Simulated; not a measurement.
The compound is NiI2 (1T sheet).

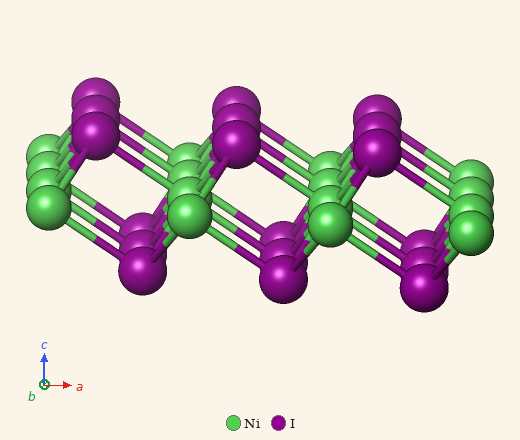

The structure (nickel green, iodine purple). 3×3×1 cells are drawn. Some periodic images of atoms are drawn too.

The cell holds 3 atoms: 1 Ni and 2 I. Cell: a = 3.858 Å, b = 3.858 Å, c = 30.653 Å, α = 90.0°, β = 90.0°, γ = 120.0°. Vacuum lies along c.

```xyz
3
Lattice="0.0000 2.7283 2.7283 2.7283 -2.7283 0.0000 17.6978 17.6978 -17.6978" Properties=species:S:1:pos:R:3
Ni    5.6080    5.6080   -5.6080
I     8.2986    5.5704   -5.5704
I     5.6456    5.6456   -2.9174
```

The structure was relaxed with PBE. The structure was generated from a model, not taken from a measurement. The runs that relaxed it are not among those shown. The program's search for lower electronic states was switched off, so nothing shows that the state found is the lowest. Spin-orbit coupling is left out unless a run names it. PAW set soft_2, made with PBE.

A constrained-RPA run (non-magnetic PBE; Ni d + anion p, bands v10 to c1, 6×6×1 mesh, medium accuracy) builds 11 functions on bands 6.4 eV wide, with 20.0 electrons in the window. The bare on-site interaction is 24.9 eV and the bare J 0.85 eV.

**Question.** What U and J survive the screening?

On the Ni d shell, U = 7.58 eV (30 % of the bare value), U′ = 6.19 eV, J = 0.69 eV.

The parent state is non-magnetic and the interaction static (zero frequency); U depends on the window and the orbitals, so it belongs to this model alone. A window that holds the anion p bands defines a model with explicit ligands; its U belongs to that model and is not the U of DFT+U.

Cost of the run (SCF and constrained RPA, PBE, NiI2, 3 atoms, k-mesh 6×6×1, cutoff 420 eV, screening k-mesh 6×6×1): 15 min of wall time on 8 threads of Arm Neoverse V2, shared host.

[Paths, hosts, dates, memory and timing lines, banners, echoed tables and standing remarks are left out of the program output.]

[Logs are printed without paths, hosts, clocks, repeated set-up lines and the standing remarks that a program may print on its own settings, such as how far it seeks lower states.]

[Runs of the session that timed out or met a known fault of the program may be left out.]

[Hosts, paths, dates, database ids (printed as entryN), source tags and the programs' standing remarks are cut or masked in the printed files.]
